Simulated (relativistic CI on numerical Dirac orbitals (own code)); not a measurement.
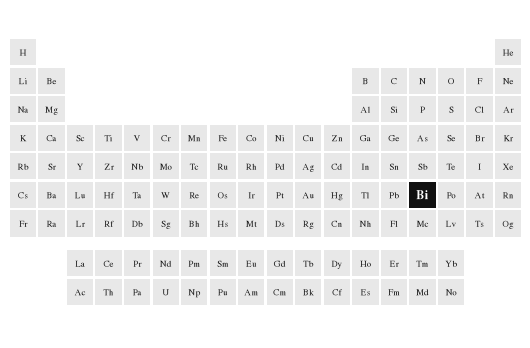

Figure 1. The place of bismuth in the periodic table.

## Relativistic CI calculation for Bi⁺

- system: Bi⁺.
- method: Dirac-Coulomb-Breit CI, KLI orbitals optimised for each configuration, model QED (radiative potential, 1s self-energy scaled to tabulated hydrogen-like ionisation energies), numerical settings as typed (relativistic CI on numerical Dirac orbitals, in-house)

### Input
```
atom Bi  Z=83  charge=1  electrons=82
nucleus A=209  rms_radius_fm=5.5211
hamiltonian dirac-coulomb  breit=on  qed=on  c_scale=1
orbitals kli  potential=per-configuration
slater_scale 1
correlation none
mixing on
grid step=0.0125 r_max=129.7
scf mixing=0.4 start=green max_iterations=77 tolerance=2e-08 node_fill=0.05
configurations
  [Xe] 4f14 5d10 6s2 6p2
  [Xe] 4f14 5d10 6s2 6p 6d 7s
end
```

Hardware: 1 CPU thread, shared host.

The run was one of a batch that the task file lists, launched with:
```bash
python <driver script> task.json out
```

The program writes its results to a structured record and prints no log; tables and figures of this report are taken from that record.

### What the run reported

| quantity | value |
| --- | --- |
| outcome | refused by the program |

### What went wrong

One thing in this input was made wrong on purpose: configuration. The program refused the input; the driver noted: configuration [Xe] 4f14 5d10 6s2 6p 6d 7s has 83 electrons, the ion has 82.
